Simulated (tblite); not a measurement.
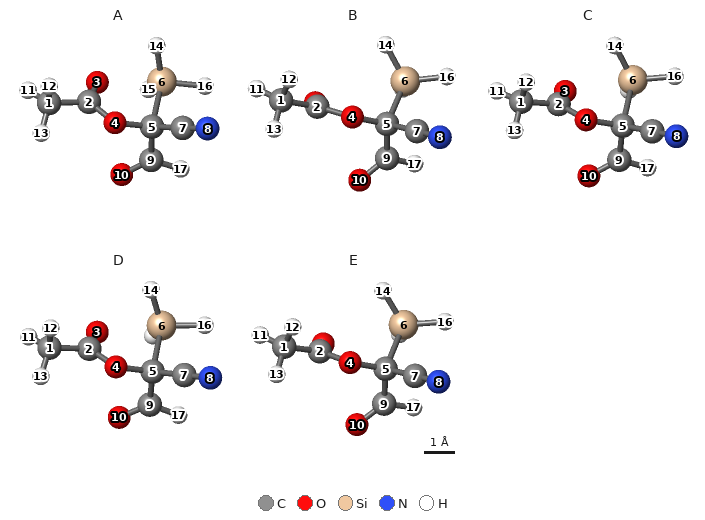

5 geometries from one relaxation of C₅H₇NO₃Si, in shuffled order. The picture is a ball-and-stick view, seen at a tilt.

Computed with GFN2-xTB geometry optimisation, gas phase (tblite 0.8.0). 

Put them in the order of the run, from the start to the converged end.

B, E, C, D, A. They are steps 0, 13, 23, 41, 109, at +1.036 eV, +0.321 eV, +0.115 eV, +0.022 eV relative to the last. Over 109 geometry steps the energy falls by 1.036 eV. The atom that moves furthest after the best rigid fit is O3 (0.98 Å). By element the largest moves are O 0.98 Å, H 0.66 Å, Si 0.31 Å, N 0.31 Å, C 0.30 Å. Some distances before and after: O3–Si6 3.170 → 2.222 Å, C2–Si6 3.301 → 2.874 Å, C5–Si6 1.859 → 2.007 Å, C2–O4 1.396 → 1.307 Å. Bond angles that change, for instance: H14–Si6–H15 111.1° → 127.1°, C5–Si6–H16 107.9° → 96.6°, C2–O4–C5 123.1° → 115.2°. Groups turn about O4–C5 by about 30°, C5–C9 by about 25°, C1–C2 by about 20°.

The GFN2-xTB geometry optimisation behind this (17 atoms in its input) needed 0.94 s on one thread of Arm Neoverse V1, with a peak memory of 0.18 GiB. The host was shared with other jobs.
